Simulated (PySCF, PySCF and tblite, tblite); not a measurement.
# C6H8O2: conformers and averaged spectra, part 3 of 4

PySCF and tblite. Atoms count from 0. Earlier steps stand in the parts before.

## 11. Couplings, conformer 4: B3LYP/6-31G*+pcJ-1

Job settings and geometry (Å):

```
{"job": {"xc": "B3LYP", "basis": {"default": "6-31G*", "H": "pcJ-1"}, "nuclei": ["H", "F", "P", "Si", "B"], "kind": "j"}, "charge": 0, "multiplicity": 1}
O     -3.145032     0.039599    -0.476124
C     -2.152671     0.031117     0.193585
C     -0.747422     0.096150    -0.327411
C      0.035743    -1.162149     0.077792
C      1.495402    -0.929779    -0.178415
C      1.991939     0.288380    -0.345700
O      1.287765     1.446938    -0.255711
C     -0.015783     1.313194     0.261122
H     -2.206680    -0.040098     1.299637
H     -0.764258     0.186231    -1.417722
H     -0.311929    -2.020147    -0.501240
H     -0.138234    -1.388152     1.135452
H      2.136037    -1.790787    -0.261003
H      3.027072     0.483072    -0.582069
H      0.032909     1.212168     1.354645
H     -0.532456     2.243208     0.011750
```

The log of the run:

```text
coarse grid: 13648 points
cycle   1  E = -383.7472231279  dE =  1.352e+00  |g| = 9.343e-01  |ddm| = 3.701e+00
cycle   2  E = -383.1782937200  dE =  5.689e-01  |g| = 1.920e+00  |ddm| = 2.442e+00
cycle   3  E = -383.9133243915  dE = -7.350e-01  |g| = 2.360e-01  |ddm| = 1.886e+00
cycle   4  E = -383.9243196296  dE = -1.100e-02  |g| = 1.040e-01  |ddm| = 2.811e-01
cycle   5  E = -383.9264493171  dE = -2.130e-03  |g| = 2.545e-02  |ddm| = 9.038e-02
cycle   6  E = -383.9265881743  dE = -1.389e-04  |g| = 7.540e-03  |ddm| = 2.452e-02
cycle   7  E = -383.9266002148  dE = -1.204e-05  |g| = 2.006e-03  |ddm| = 7.232e-03
cycle   8  E = -383.9266009619  dE = -7.472e-07  |g| = 8.538e-04  |ddm| = 2.353e-03
final grid: 132640 points
cycle   9  E = -383.8611423438  dE = -4.304e-05  |g| = 6.962e-03  |ddm| = 2.792e-02
cycle  10  E = -383.8611257979  dE =  1.655e-05  |g| = 1.125e-02  |ddm| = 1.502e-02
cycle  11  E = -383.8611532399  dE = -2.744e-05  |g| = 2.313e-03  |ddm| = 1.009e-02
cycle  12  E = -383.8611543682  dE = -1.128e-06  |g| = 3.405e-04  |ddm| = 2.096e-03
cycle  13  E = -383.8611543862  dE = -1.800e-08  |g| = 1.661e-04  |ddm| = 3.456e-04
cycle  14  E = -383.8611543908  dE = -4.683e-09  |g| = 6.291e-05  |ddm| = 1.579e-04
cycle  15  E = -383.8611543917  dE = -8.260e-10  |g| = 1.487e-05  |ddm| = 6.810e-05
converged SCF energy = -383.8611543917

Indirect spin-spin couplings (Hz)
  i      j    bonds     total        FC       PSO       DSO        SD
  8 H    9 H    3      5.557     6.471     1.710    -2.624         -
  8 H   10 H    4     -0.278    -0.125     0.492    -0.646         -
  8 H   11 H    4      0.372    -0.253    -1.205     1.830         -
  8 H   12 H    5     -0.255     0.000     0.720    -0.975         -
  8 H   13 H    6     -0.460    -0.094     0.792    -1.158         -
  8 H   14 H    4      0.441    -0.149    -1.093     1.682         -
  9 H   10 H    3      5.444     5.249    -0.162     0.357         -
  9 H   11 H    3     10.702    11.450     1.747    -2.496         -
  9 H   12 H    4     -0.794    -0.417     0.773    -1.150         -
  9 H   13 H    5     -0.186     0.229     0.709    -1.123         -
  9 H   14 H    3     10.795    11.596     1.742    -2.543         -
  9 H   15 H    3      3.749     3.663     0.084     0.002         -
 10 H   11 H    2    -17.112   -16.928     1.699    -1.883         -
 10 H   12 H    3      7.085     7.013     0.198    -0.126         -
 10 H   13 H    4     -2.141    -1.578     1.122    -1.685         -
 10 H   14 H    4      0.234     0.683     1.145    -1.594         -
 10 H   15 H    4      2.033     2.555     1.295    -1.817         -
 11 H   12 H    3      2.031     2.313     0.734    -1.016         -
 11 H   13 H    4     -3.803    -3.208     1.087    -1.682         -
 11 H   14 H    4      1.008     0.516    -1.043     1.535         -
 11 H   15 H    4     -0.805    -0.348     1.037    -1.494         -
 12 H   13 H    3      7.268     7.607     0.190    -0.529         -
 12 H   14 H    5     -0.875    -0.418     0.847    -1.304         -
 12 H   15 H    5     -0.227     0.439     1.269    -1.934         -
 13 H   14 H    4     -1.131    -0.551     1.087    -1.668         -
 13 H   15 H    4     -0.793    -0.157     1.434    -2.069         -
 14 H   15 H    2    -11.113   -10.799     1.507    -1.821         -
```

Wall time 13 s (1 thread of AMD EPYC 9R45, shared host).

This run: HOMO -6.20 eV, LUMO -0.88 eV; dipole 2.23 D.

## 12. Averages: properties at PBE0/pcSseg-1

Job settings and geometry (Å):

```
{"job": {"study": "conf", "smiles": "O=C[C@@H]1CC=COC1", "search": {"seed": 71, "n_embed": 90, "ff_keep": 18, "window": 2.5, "nmax": 9, "temps": [200, 298.15, 320, 400, 800], "t_ref": 298.15, "order": 0.001, "w0": 100.0}, "level": {"nmr": {"xc": "PBE0", "basis": "pcSseg-1"}, "j": {"xc": "B3LYP", "basis": {"default": "6-31G*", "H": "pcJ-1"}, "nuclei": ["H", "F", "P", "Si", "B"]}}, "kind": "conf"}, "charge": 0, "multiplicity": 1}
O     -2.858120    -0.705520     0.305617
C     -2.153290     0.234725     0.073731
C     -0.673602     0.306359     0.320428
C      0.073716     0.616991    -0.986303
C      1.543270     0.411925    -0.757498
C      2.005039    -0.268762     0.283471
O      1.250924    -0.895126     1.220755
C     -0.123063    -0.995180     0.906029
H     -2.561819     1.161170    -0.378530
H     -0.486700     1.122782     1.028677
H     -0.115517     1.647069    -1.296673
H     -0.283938    -0.039199    -1.787066
H      2.227160     0.858978    -1.458320
H      3.058118    -0.385691     0.492322
H     -0.276980    -1.808823     0.185183
H     -0.632798    -1.252754     1.836766
```

The log of the run:

```text
conformer  sym    E(xTB)   E(DFT)   G(298.15 K)  weight  dipole/D
    1     C1      0.000    0.000    0.000   0.5209    2.515
    2     C1      0.151    0.917    1.010   0.0946    2.819
    3     C1      0.366    0.190    0.223   0.3574    1.477
    4     C1      0.360    1.685    1.752   0.0271    2.352

mean shielding (ppm) by class
class atoms           200 K   298.15 K      320 K      400 K      800 K
  0 O  0           -354.263   -356.235   -356.593   -357.717   -360.732
  1 C  1            -19.559    -19.587    -19.595    -19.621    -19.691
  2 C  2            137.815    137.818    137.824     137.85    137.939
  3 C  3             162.59     162.69    162.704     162.74    162.805
  4 C  4             83.703     83.647     83.645     83.646     83.697
  5 C  5             34.144     34.162     34.163     34.161     34.155
  6 O  6            224.756    224.964    225.013    225.179    225.669
  7 C  7            119.667    119.617    119.607    119.578    119.532
  8 H  8              21.58     21.583     21.584     21.589     21.611
  9 H  9             29.182     29.205      29.21     29.224     29.261
 10 H  10            29.508     29.505     29.503     29.499     29.492
 11 H  11            29.513     29.494     29.492     29.485      29.47
 12 H  12            26.759     26.754     26.754     26.751     26.746
 13 H  13            25.102     25.092      25.09     25.085     25.071
 14 H  14            28.008     27.972     27.964     27.937     27.864
 15 H  15            27.117      27.14     27.145     27.162      27.21
```

It took 1.9 min on 1 thread of AMD EPYC 9R45, shared host. This counts the runs that the step sums up.

The search (ETKDG, MMFF94s, GFN2-xTB) embedded 90 structures, kept 4 distinct ones after the force field and 4 after xTB; 4 were carried on (window 2.5 kcal/mol at the search's own energies). Energies: PBE0/pcSseg-1 with D3(BJ).

Conformer by conformer (298 K):

| no. | group | mirror pair | ΔE xTB | ΔE DFT | ΔG | weight (%) | μ (D) | O0–C1–C2–C3 (°) | A, B, C (GHz) |
| --- | --- | --- | --- | --- | --- | --- | --- | --- | --- |
| 1 | C1 | no | 0.00 | 0.00 | 0.00 | 52.1 | 2.52 | 122 | 4.47, 1.55, 1.22 |
| 2 | C1 | no | 0.15 | 0.92 | 1.01 | 9.5 | 2.82 | -132 | 3.54, 1.73, 1.48 |
| 3 | C1 | no | 0.37 | 0.19 | 0.22 | 35.7 | 1.48 | 6 | 4.58, 1.53, 1.21 |
| 4 | C1 | no | 0.36 | 1.69 | 1.75 | 2.7 | 2.35 | -119 | 4.65, 1.43, 1.17 |

Energies in kcal/mol. ΔG holds xTB vibrations and rotation, symmetry numbers and mirror pairs.

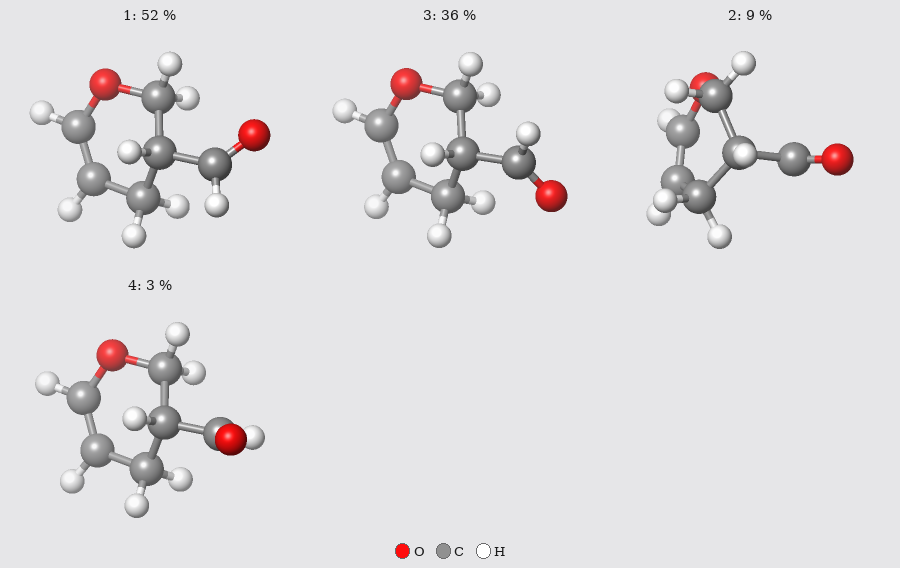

Conformers, most populated first.

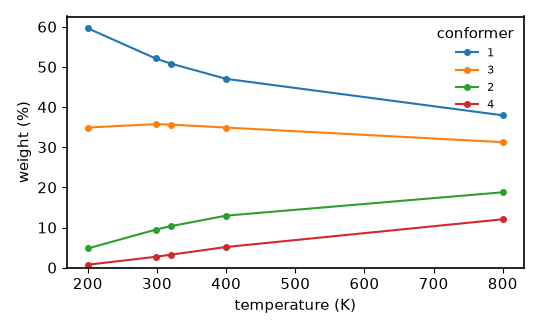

Weights against temperature.

How the weights hang on the way they are made:

| scheme | 1 | 3 | 2 | 4 | mean μ (D) |
| --- | --- | --- | --- | --- | --- |
| DFT free energy | 52 | 36 | 9 | 3 | 2.17 |
| DFT energy, symmetry counted | 50 | 36 | 11 | 3 | 2.17 |
| DFT energy alone | 50 | 36 | 11 | 3 | 2.17 |
| xTB energy, symmetry counted | 35 | 19 | 27 | 19 | 2.37 |
| xTB free energy | 38 | 19 | 25 | 18 | 2.36 |
| lowest conformer only | 100 | 0 | 0 | 0 | 2.52 |
| equal weights | 25 | 25 | 25 | 25 | 2.29 |
| conformers found from three starts alone | 0 | 75 | 20 | 6 | 1.79 |

Shifts against references run at the same level (¹³C TMS 186.9, ¹⁷O H2O 336.1, ¹H TMS 31.72 ppm of shielding), by class of atoms, at 298 K:

| atoms | environment | no. 1 | no. 3 | no. 2 | average |
| --- | --- | --- | --- | --- | --- |
| C1 | aldehyde carbonyl carbon | 206.9 | 205.6 | 208.0 | 206.5 |
| C5 | alkene carbon bearing oxygen | 153.4 | 151.7 | 153.8 | 152.8 |
| C4 | β carbon of an enol-ether or enamine type C=C | 102.2 | 105.1 | 102.7 | 103.3 |
| C7 | sp3 CH2 bonded to O | 67.6 | 66.5 | 69.5 | 67.3 |
| C2 | sp3 CH α to a carbonyl | 48.3 | 50.7 | 47.5 | 49.1 |
| C3 | allylic sp3 CH2 | 25.3 | 22.8 | 24.1 | 24.2 |
| H8 | hydrogen on an aldehyde carbonyl carbon | 10.12 | 10.16 | 10.22 | 10.13 |
| H13 | hydrogen on an alkene carbon bearing oxygen | 6.61 | 6.59 | 6.81 | 6.62 |
| H12 | hydrogen on a β carbon of an enol-ether or enamine type C=C | 4.92 | 5.02 | 4.97 | 4.96 |
| H15 | hydrogen on an sp3 CH2 bonded to O | 4.60 | 4.66 | 4.24 | 4.58 |
| H14 | hydrogen on an sp3 CH2 bonded to O | 3.82 | 3.40 | 4.56 | 3.74 |
| H9 | hydrogen on an sp3 CH α to a carbonyl | 2.54 | 2.60 | 2.07 | 2.51 |
| H11 | hydrogen on an allylic sp3 CH2 | 1.99 | 2.57 | 2.12 | 2.22 |
| H10 | hydrogen on an allylic sp3 CH2 | 2.35 | 1.90 | 2.69 | 2.21 |
| O0 | aldehyde oxygen | 680.8 | 704.3 | 702.9 | 692.3 |
| O6 | ether oxygen | 110.8 | 112.9 | 107.2 | 111.1 |

Couplings (Hz, B3LYP/6-31G*+pcJ-1; one pair named for each class), from conformers that hold 100 % of the weight:

| pair | bonds | no. 1 | no. 3 | no. 2 | average |
| --- | --- | --- | --- | --- | --- |
| H10–H11 | 2 | -16.6 | -18.8 | -18.6 | -17.6 |
| H14–H15 | 2 | -12.7 | -11.1 | -11.9 | -12.0 |
| H9–H11 | 3 | 12.7 | 10.9 | 1.1 | 10.9 |
| H9–H14 | 3 | 10.0 | 10.4 | 2.3 | 9.5 |
| H12–H13 | 3 | 7.2 | 7.2 | 7.3 | 7.2 |
| H10–H12 | 3 | 7.0 | 7.0 | 2.3 | 6.6 |
| H9–H10 | 3 | 5.7 | 5.0 | 6.7 | 5.5 |
| H9–H15 | 3 | 3.4 | 3.5 | 3.0 | 3.4 |
| H11–H12 | 3 | 2.1 | 2.2 | 6.9 | 2.6 |
| H8–H9 | 3 | 0.4 | 1.0 | 5.8 | 1.3 |
| H11–H13 | 4 | -3.8 | -3.8 | -2.2 | -3.6 |
| H10–H13 | 4 | -2.2 | -2.4 | -3.9 | -2.4 |
| H10–H15 | 4 | 2.0 | 2.0 | 0.6 | 1.8 |
| H13–H14 | 4 | -1.1 | -1.1 | -0.7 | -1.1 |
| H11–H14 | 4 | 0.9 | 0.9 | 1.7 | 1.0 |
| H13–H15 | 4 | -0.7 | -0.8 | -1.2 | -0.8 |
| H11–H15 | 4 | -0.8 | -0.8 | 0.0 | -0.8 |
| H9–H12 | 4 | -0.7 | -0.8 | 1.0 | -0.6 |

Effective distances for nuclear Overhauser effects, ⟨r⁻⁶⟩^(−1/6) over all pairs of two classes (Å): H10···H11 1.76; H14···H15 1.78; H9···H10 2.42; H12···H13 2.46; H10···H12 2.49; H9···H15 2.50; H8···H9 2.53; H11···H12 2.66.

## 13. Shieldings, conformer 1: PBE0/def2-SVP

Job settings and geometry (Å):

```
{"job": {"xc": "PBE0", "basis": "def2-SVP", "grid": 3, "kind": "nmr", "pop": false}, "charge": 0, "multiplicity": 1}
O     -2.811644    -0.740420     0.316248
C     -2.151660     0.229119     0.067564
C     -0.667747     0.314345     0.314414
C      0.085401     0.623810    -0.991702
C      1.559923     0.427890    -0.755660
C      2.016157    -0.281939     0.270886
O      1.245238    -0.928110     1.178709
C     -0.145347    -0.998589     0.911791
H     -2.591464     1.146807    -0.377003
H     -0.491176     1.135090     1.021396
H     -0.115745     1.653474    -1.303795
H     -0.267405    -0.038020    -1.791613
H      2.244679     0.908586    -1.441301
H      3.073426    -0.406351     0.485258
H     -0.350224    -1.827220     0.218064
H     -0.640008    -1.209529     1.865333
```

The log of the run:

```text
coarse grid: 13648 points
cycle   1  E = -382.9283867877  dE =  1.285e+00  |g| = 8.467e-01  |ddm| = 4.292e+00
cycle   2  E = -382.5269443855  dE =  4.014e-01  |g| = 1.658e+00  |ddm| = 3.144e+00
cycle   3  E = -383.0689062524  dE = -5.420e-01  |g| = 1.731e-01  |ddm| = 2.413e+00
cycle   4  E = -383.0745259838  dE = -5.620e-03  |g| = 8.080e-02  |ddm| = 2.367e-01
cycle   5  E = -383.0758551321  dE = -1.329e-03  |g| = 1.661e-02  |ddm| = 8.387e-02
cycle   6  E = -383.0759137932  dE = -5.866e-05  |g| = 5.849e-03  |ddm| = 1.959e-02
cycle   7  E = -383.0759212086  dE = -7.415e-06  |g| = 1.782e-03  |ddm| = 7.284e-03
final grid: 191336 points
cycle   8  E = -383.1444737114  dE = -1.503e-05  |g| = 1.387e-02  |ddm| = 3.542e-02
cycle   9  E = -383.1443832683  dE =  9.044e-05  |g| = 2.561e-02  |ddm| = 3.741e-02
cycle  10  E = -383.1445116864  dE = -1.284e-04  |g| = 2.577e-03  |ddm| = 2.654e-02
cycle  11  E = -383.1445131670  dE = -1.481e-06  |g| = 2.652e-04  |ddm| = 2.654e-03
cycle  12  E = -383.1445131787  dE = -1.171e-08  |g| = 1.228e-04  |ddm| = 3.508e-04
cycle  13  E = -383.1445131816  dE = -2.942e-09  |g| = 2.875e-05  |ddm| = 1.377e-04
cycle  14  E = -383.1445131818  dE = -1.343e-10  |g| = 1.376e-05  |ddm| = 4.709e-05
converged SCF energy = -383.1445131818

GIAO shielding tensors (ppm)
atom      isotropic    diamagn.    paramagn.     s11        s22        s33       span
  0 O     -299.573     394.821    -694.394   -917.202   -386.053    404.535   1321.737
  1 C       -1.236     251.375    -252.611    -89.298    -20.891    106.483    195.781
  2 C      149.812     256.267    -106.456    125.108    154.100    170.227     45.120
  3 C      173.101     249.596     -76.494    163.726    171.699    183.879     20.153
  4 C      100.423     254.458    -154.036     13.512    112.074    175.681    162.169
  5 C       52.791     249.661    -196.870    -46.702     78.160    126.914    173.615
  6 O      241.909     396.125    -154.216    140.846    237.006    347.875    207.029
  7 C      131.787     247.062    -115.275    108.414    118.395    168.552     60.138
  8 H       21.868      28.330      -6.462     18.866     20.561     26.179      7.313
  9 H       29.397      33.763      -4.366     25.320     28.633     34.237      8.918
 10 H       29.573      31.259      -1.686     25.386     27.330     36.003     10.617
 11 H       29.947      32.151      -2.203     26.434     27.402     36.006      9.572
 12 H       27.103      30.603      -3.500     24.688     27.893     28.728      4.040
 13 H       25.355      28.990      -3.635     22.500     26.042     27.523      5.023
 14 H       27.976      32.536      -4.560     23.636     27.458     32.834      9.199
 15 H       27.326      30.808      -3.482     22.955     27.463     31.560      8.605
```

Run time: 10 s. Hardware: 1 thread of AMD EPYC 9R45, shared host.

Key values: HOMO -6.49 eV, LUMO -0.72 eV; dipole 2.36 D.

## 14. Shieldings, conformer 2: PBE0/def2-SVP

Job settings and geometry (Å):

```
{"job": {"xc": "PBE0", "basis": "def2-SVP", "grid": 3, "kind": "nmr", "pop": false}, "charge": 0, "multiplicity": 1}
O     -2.618702     1.294752    -0.486396
C     -1.452820     1.037627    -0.382848
C     -0.942195    -0.286948     0.141020
C      0.049243    -0.067554     1.295250
C      1.373975     0.395168     0.752621
C      1.701283     0.235817    -0.524915
O      0.918239    -0.367647    -1.457033
C     -0.232361    -1.048901    -0.992762
H     -0.658750     1.756856    -0.670198
H     -1.800211    -0.878901     0.476601
H      0.168068    -1.005556     1.849357
H     -0.351522     0.673174     1.994305
H      2.052119     0.889802     1.434891
H      2.631608     0.590889    -0.957234
H     -0.897177    -1.162168    -1.855627
H      0.051604    -2.047465    -0.628442
```

The log of the run:

```text
coarse grid: 13648 points
cycle   1  E = -382.9254036282  dE =  1.281e+00  |g| = 8.490e-01  |ddm| = 4.272e+00
cycle   2  E = -382.5427982012  dE =  3.826e-01  |g| = 1.632e+00  |ddm| = 2.957e+00
cycle   3  E = -383.0659329938  dE = -5.231e-01  |g| = 1.801e-01  |ddm| = 2.278e+00
cycle   4  E = -383.0721866190  dE = -6.254e-03  |g| = 7.931e-02  |ddm| = 2.438e-01
cycle   5  E = -383.0734075180  dE = -1.221e-03  |g| = 1.705e-02  |ddm| = 8.225e-02
cycle   6  E = -383.0734661138  dE = -5.860e-05  |g| = 5.992e-03  |ddm| = 1.908e-02
cycle   7  E = -383.0734732957  dE = -7.182e-06  |g| = 1.274e-03  |ddm| = 6.566e-03
final grid: 191336 points
cycle   8  E = -383.1416690459  dE = -7.940e-06  |g| = 1.516e-02  |ddm| = 3.431e-02
cycle   9  E = -383.1415546911  dE =  1.144e-04  |g| = 2.832e-02  |ddm| = 3.837e-02
cycle  10  E = -383.1417149567  dE = -1.603e-04  |g| = 2.387e-03  |ddm| = 2.685e-02
cycle  11  E = -383.1417161655  dE = -1.209e-06  |g| = 3.477e-04  |ddm| = 2.298e-03
cycle  12  E = -383.1417161841  dE = -1.856e-08  |g| = 1.640e-04  |ddm| = 4.602e-04
cycle  13  E = -383.1417161895  dE = -5.404e-09  |g| = 4.527e-05  |ddm| = 2.287e-04
cycle  14  E = -383.1417161899  dE = -4.412e-10  |g| = 1.838e-05  |ddm| = 6.588e-05
converged SCF energy = -383.1417161899

GIAO shielding tensors (ppm)
atom      isotropic    diamagn.    paramagn.     s11        s22        s33       span
  0 O     -316.383     388.397    -704.780   -937.276   -393.811    381.937   1319.213
  1 C       -2.108     253.732    -255.840    -90.625    -28.012    112.314    202.939
  2 C      150.776     254.433    -103.657    130.920    136.459    184.951     54.031
  3 C      173.915     248.301     -74.387    162.744    175.276    183.724     20.980
  4 C       99.968     255.188    -155.220      9.969    111.503    178.431    168.462
  5 C       52.754     250.232    -197.478    -46.799     78.919    126.143    172.942
  6 O      245.039     395.816    -150.776    140.287    242.366    352.464    212.176
  7 C      130.734     246.096    -115.362    106.965    119.843    165.394     58.429
  8 H       21.702      30.841      -9.139     18.978     19.699     26.430      7.452
  9 H       29.741      32.881      -3.140     26.619     28.287     34.317      7.698
 10 H       29.309      30.522      -1.213     25.157     26.960     35.808     10.651
 11 H       29.813      30.819      -1.006     25.489     28.148     35.803     10.314
 12 H       27.035      30.886      -3.851     24.820     27.955     28.330      3.510
 13 H       25.160      29.463      -4.303     22.312     25.764     27.405      5.093
 14 H       27.367      30.068      -2.701     23.270     27.134     31.697      8.426
 15 H       27.663      30.832      -3.169     23.170     26.767     33.051      9.880
```

It took 10 s on 1 thread of AMD EPYC 9R45, shared host.

This run: HOMO -6.65 eV, LUMO -0.55 eV; dipole 2.55 D.

(Continued in part 4 of 4.)
